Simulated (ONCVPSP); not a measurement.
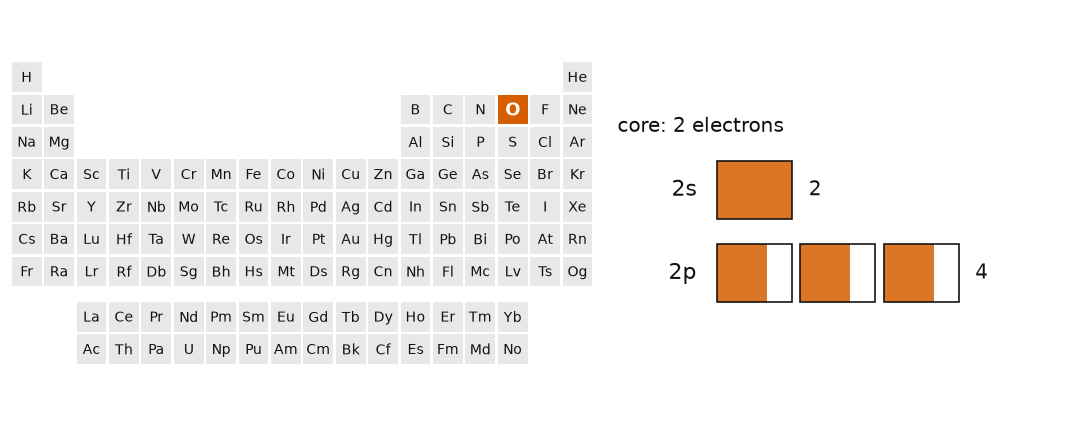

Figure 1. Left, the place of oxygen in the periodic table; right, the valence shells of the reference configuration: a box for each of the 2l + 1 orbitals, shaded by the share of the shell that is filled, with the electron count at the right.

**O: pseudopotential generation**

- system: oxygen (O, Z = 8), core [He], reference valence 2s2 2p4, valence charge 6.
- method: ONCV potential, PBE, scalar-relativistic, made with ONCVPSP 4.0.1

## The input
```
# ATOM AND REFERENCE CONFIGURATION
# atsym  z   nc   nv     iexc    psfile
  O 8.00    1    2        4      upf
#
#   n    l    f
    1    0    2.00
    2    0    2.00
    2    1    4.00
#
# PSEUDOPOTENTIAL AND OPTIMIZATION
# lmax
    2
#
#   l,   rc,      ep,       ncon, nbas, qcut
    0    0.70    0.00    4    8    9.50
    1    2.00    0.00    4    7    6.50
    2    2.10    0.19    4    8    5.30
#
# LOCAL POTENTIAL
# lloc, lpopt,  rc(5),   dvloc0
    4    5    0.55    3.00
#
# VANDERBILT-KLEINMAN-BYLANDER PROJECTORs
# l, nproj, debl
    0    2    3.50
    1    1    1.80
    2    2    3.10
#
# MODEL CORE CHARGE
# icmod, fcfact, rcfact
    1    0.70    0.00
#
# LOG DERIVATIVE ANALYSIS
# epsh1, epsh2, depsh
   -2.00    5.00    0.02
#
# OUTPUT GRID
# rlmax, drl
    6.00    0.01
#
# TEST CONFIGURATIONS
# ncnf
    4
# nvcnf
#   n    l    f
    2
    2    0    2.00
    2    1    3.00
#
    2
    2    0    2.00
    2    1    2.00
#
    2
    2    0    2.00
    2    1    1.00
#
    2
    2    0    2.00
    2    1    0.00
#
```

Launched with:
```bash
oncvpsp.x < O.dat > O.out
```

## Log (extracts)
```
ONCVPSP  (Optimized Norm-Conservinng Vanderbilt PSeudopotential)
scalar-relativistic version 4.0.1

#   n    l    f        energy (Ha)
    1    0    2.00    -1.8914769E+01
    2    0    2.00    -8.8057190E-01
    2    1    4.00    -3.3186936E-01

Reference configufation results
  iterations    20
  all-electron total energy (Ha)   -7.50018258D+01

Begin loop to  construct optimized pseudo wave functions
and semi-local pseudopoentials for all angular momenta

   Wellstate for l =  0  n =  4
     eigenvalue =   2.6194
     asymptotic potential =   3.1194
     half-point radius =  2.8101

Calculating optimized projector #   1

 for l=   0

    Fraction of norm inside rc  0.186415
    Optimizing pswf for qcut=   9.51 a_B^-1,  ecut=  45.21 Ha
    Residual kinetic energy error=  4.49D-04 Ha

    Energy error per electron        Cutoff
         Ha          eV             Ha
         0.01000     0.27211       29.13
         0.00100     0.02721       41.50
         0.00010     0.00272       77.61
         0.00001     0.00027      177.30

Calculating optimized projector #   2

 for l=   0

    Fraction of norm inside rc  0.041172
    Optimizing pswf for qcut=   9.51 a_B^-1,  ecut=  45.21 Ha
    Residual kinetic energy error=  1.13D-03 Ha

    Energy error per electron        Cutoff
         Ha          eV             Ha
         0.01000     0.27211       23.54
         0.00100     0.02721       63.80
         0.00010     0.00272      417.49
         0.00001     0.00027      496.41

Calculating optimized projector #   1

 for l=   1

    Fraction of norm inside rc  0.860523
    Optimizing pswf for qcut=   6.49 a_B^-1,  ecut=  21.06 Ha
    Residual kinetic energy error=  1.37D-05 Ha

    Energy error per electron        Cutoff
         Ha          eV             Ha
         0.01000     0.27211       13.14
         0.00100     0.02721       16.37
         0.00010     0.00272       18.91
         0.00001     0.00027       23.65

   Wellstate for l =  2  n =  3
     eigenvalue =   0.1900
     asymptotic potential =   0.6900
     half-point radius = 10.4893

   Wellstate for l =  2  n =  5
     eigenvalue =   3.2900
     asymptotic potential =   3.7900
     half-point radius =  3.6709

Calculating optimized projector #   1

 for l=   2

    Fraction of norm inside rc  0.009857
    Optimizing pswf for qcut=   5.29 a_B^-1,  ecut=  14.00 Ha
    Residual kinetic energy error=  2.05D-07 Ha

    Energy error per electron        Cutoff
         Ha          eV             Ha
         0.01000     0.27211        0.56
         0.00100     0.02721        1.83
         0.00010     0.00272        5.33
         0.00001     0.00027        9.01

Calculating optimized projector #   2

 for l=   2

    Fraction of norm inside rc  0.202734
    Optimizing pswf for qcut=   5.29 a_B^-1,  ecut=  14.00 Ha
    Residual kinetic energy error=  2.41D-03 Ha

    Energy error per electron        Cutoff
         Ha          eV             Ha
         0.01000     0.27211       11.31
         0.00100     0.02721       16.21
         0.00010     0.00272       56.80
         0.00001     0.00027       68.85

Construct Vanderbilt / Kleinmman-Bylander projectors

B matrix Hermiticity error, ll=   0
   1   2   -1.7069E-04

  Orthonormal projector coefficients  4.3441E+01  8.0465E+00

B matrix Hermiticity error, ll=   2
   1   2   -7.8287E-06

  Orthonormal projector coefficients -3.5953E+01 -1.0381E+00

Model core correction analysis
  based on d2Exc/dn_idn_j

d2excae - all-electron derivatives

   -5.271769D-02   -4.428660D-02
   -4.431416D-02   -4.123865D-02

d2excps - pseudofunction derivatives with no core correction

   -5.178479D-02   -4.533336D-02
   -4.536004D-02   -4.095842D-02

rms 2nd derivative error    8.857768E-04

Polynomial model core charge

d2excps - pseudofunction derivatives with core correction

   -5.070199D-02   -4.491184D-02
   -4.493798D-02   -4.084415D-02

rms 2nd derivative error    1.117898E-03

Pseudoatom total energy  -15.347920

Diagnostic tests using Vanderbilt-Kleinman-Bylander pseudopotentials
  1 or more projectors used as specified by nproj input data

   l    rcore       rmatch      e in        delta e   norm test  slope test

   0   0.7004018   0.7216675  -0.8805719  -0.0000091   1.0000523   1.0000238
   0   0.7004018   0.7216675   2.6194281   0.0000946   1.0002982   1.0002982

   1   2.0072055   2.0681486  -0.3318694  -0.0000007   0.9999982   1.0000018

   2   2.1055991   2.1695296   0.1900000   0.0000023   0.9999958   0.9999958
   2   2.1055991   2.1695296   3.2900000   0.0000216   0.9999471   0.9999471

 Testing for bound ghosts
   n   l    E NL Schr. Eq   E Basis Diag.   E Cutoff

   1   0       -0.880581       -0.697714    529.84

   2   1       -0.331870       -0.331510     38.41

       2                      -21.071882     76.87  WARNING - GHOST(-)

 Testing for highly-localized positive-energy ghosts
       l    <radius>/rc     E Basis Diag.   E Cutoff

Test configuration 0

   n   l     f        eae           eps        diff
   1   0  2.0000  -18.91476935
   2   0  2.0000   -0.88057190   -0.88058101   -9.11D-06
   2   1  4.0000   -0.33186936   -0.33187005   -6.98D-07

    Total energies and differences
      AE_ref= -7.50018258D+01  AE_tst= -7.50018258D+01  dif=  0.00D+00
      PS_ref= -1.53479203D+01  PS_tst= -1.53479203D+01  dif= -1.78D-14
      PSP excitation error=  1.78D-14

Test configuration 1

   n   l     f        eae           eps        diff
   1   0  2.0000  -19.60819054
   2   0  2.0000   -1.45761465   -1.45807950   -4.65D-04
   2   1  3.0000   -0.89851879   -0.88935068    9.17D-03

    Total energies and differences
      AE_ref= -7.50018258D+01  AE_tst= -7.43980121D+01  dif=  6.04D-01
      PS_ref= -1.53479203D+01  PS_tst= -1.47472126D+01  dif=  6.01D-01
      PSP excitation error=  3.11D-03

Test configuration 2

   n   l     f        eae           eps        diff
   1   0  2.0000  -20.49678569
   2   0  2.0000   -2.14418580   -2.13212021    1.21D-02
   2   1  2.0000   -1.58911092   -1.54580087    4.33D-02

    Total energies and differences
      AE_ref= -7.50018258D+01  AE_tst= -7.31637494D+01  dif=  1.84D+00
      PS_ref= -1.53479203D+01  PS_tst= -1.35364617D+01  dif=  1.81D+00
      PSP excitation error=  2.66D-02

Test configuration 3

   n   l     f        eae           eps        diff
   1   0  2.0000  -21.56493167
   2   0  2.0000   -2.92121457   -2.87445592    4.68D-02
   2   1  1.0000   -2.38713604   -2.27155045    1.16D-01

    Total energies and differences
      AE_ref= -7.50018258D+01  AE_tst= -7.11841145D+01  dif=  3.82D+00
      PS_ref= -1.53479203D+01  PS_tst= -1.16325832D+01  dif=  3.72D+00
      PSP excitation error=  1.02D-01

Test configuration 4

   n   l     f        eae           eps        diff
   1   0  2.0000  -22.80204874
   2   0  2.0000   -3.77503404   -3.66401478    1.11D-01

    Total energies and differences
      AE_ref= -7.50018258D+01  AE_tst= -6.83579341D+01  dif=  6.64D+00
      PS_ref= -1.53479203D+01  PS_tst= -8.97780927D+00  dif=  6.37D+00
      PSP excitation error=  2.74D-01
```

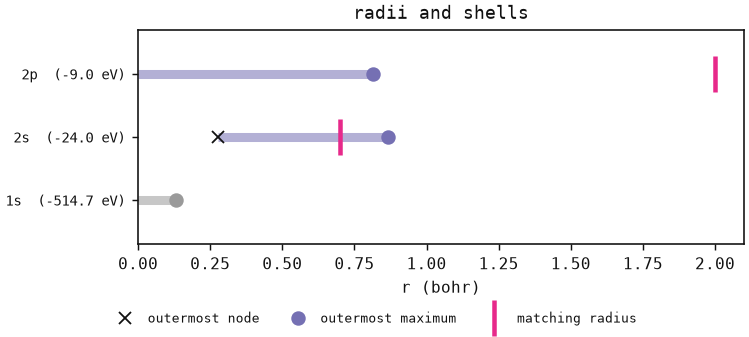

Figure 2. Outer shells of the all-electron reference atom: each bar runs from the outermost node (or the nucleus) to the outermost maximum of u(r); the tick is the radius chosen for the pseudo-wave. Shells without a tick have no pseudo-wave of their own. Levels, nodes and maxima are from ld1.x, scalar-relativistic.

- Radii against the shells: 2s: 0.70 bohr, between node and maximum; 2p: 2.00 bohr, outside the maximum.

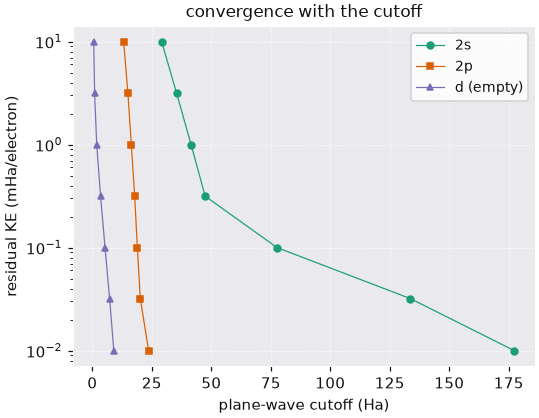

Figure 3. Residual kinetic energy of the pseudo-waves (the first of each channel, and further valence shells) beyond the plane-wave cutoff, as the generator prints it.

- Cutoffs for the occupied states: 42 Ha for 1 mHa and 78 Ha for 0.1 mHa per electron. The first is set by 2s.
- Hardest wave at 1 mHa per electron: 2s, with rc = 0.70 bohr and qcut = 9.5 1/bohr. The optimisation minimises, but can't always remove, the kinetic energy above qcut²/2 = 45.1 Ha, and a larger rc would as a rule soften the wave at some cost in transferability.
- Cutoffs for 1 mHa per electron: 2s: 41 Ha; 2p: 16 Ha; d (empty): 1.8 Ha. The potential isn't sound: its ghost test gives GHOST(-) flagged for d at -573.4 eV; no localised positive-energy state flagged.

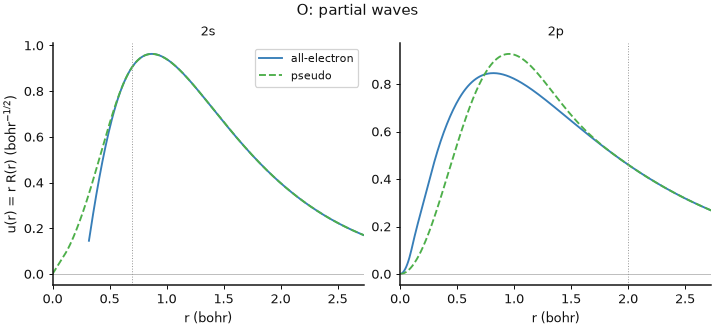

Figure 4. All-electron valence functions (solid) with their pseudo partners (dashed). Dotted lines mark the matching radii. The innermost oscillations of some all-electron curves aren't drawn. Pseudo-waves: 2s has no node; 2p has no node.

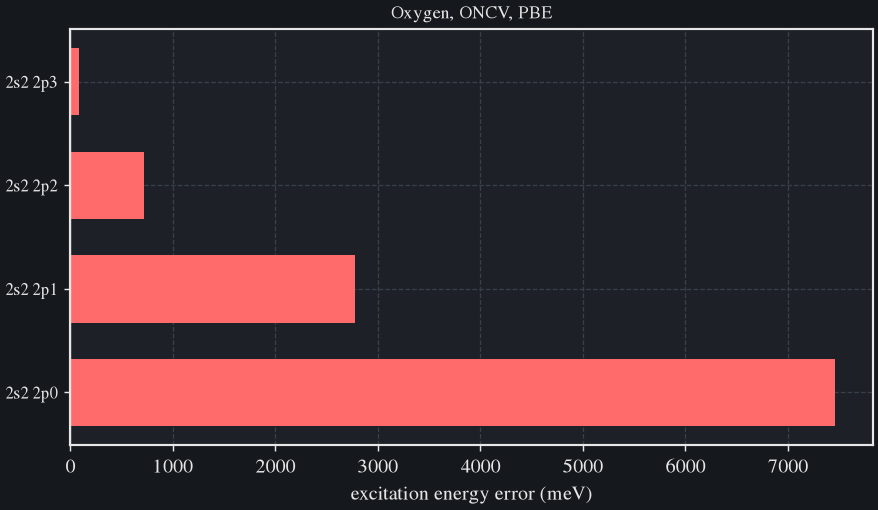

Figure 5. Errors, all-electron minus pseudo, of the energies of valence configurations relative to the unpolarised reference 2s2 2p4.

- Worst configuration: 2s2 2p0 (charge +4): the error is +7456 meV on an all-electron energy of +180.80 eV relative to the reference, or 4.1 %.

## Key numbers

- outcome: generated, with a ghost state
- cutoffs needed: 42 Ha and 78 Ha (the cutoffs at which the residual kinetic energy of the hardest occupied pseudo-wave falls to 1 and 0.1 mHa per electron)
- ghost test: GHOST(-) flagged for d at -573.4 eV; no localised positive-energy state flagged
- largest excitation error: +7456 meV (all-electron minus pseudo) for 2s2 2p0, out of 4 test configurations
- rms error of d²Exc/dni dnj: 0.89 mHa without and 1.12 mHa with the model core
- range over which the phases arctan(r R′/R) at the test radius agree within 0.05 rad (a looser test near the poles than one of phase shifts): s: over the whole range computed; p: up to about 0.5 Ha; d: up to about 4.0 Ha; f: not judged, local potential alone
- hardware: 1 CPU thread, shared host
- wall time: 2.3 s

## Remarks

The potential has a bound ghost state, so it can't be used as it stands. An excitation error of 7456 meV in its own tests makes this a poorly transferable potential.
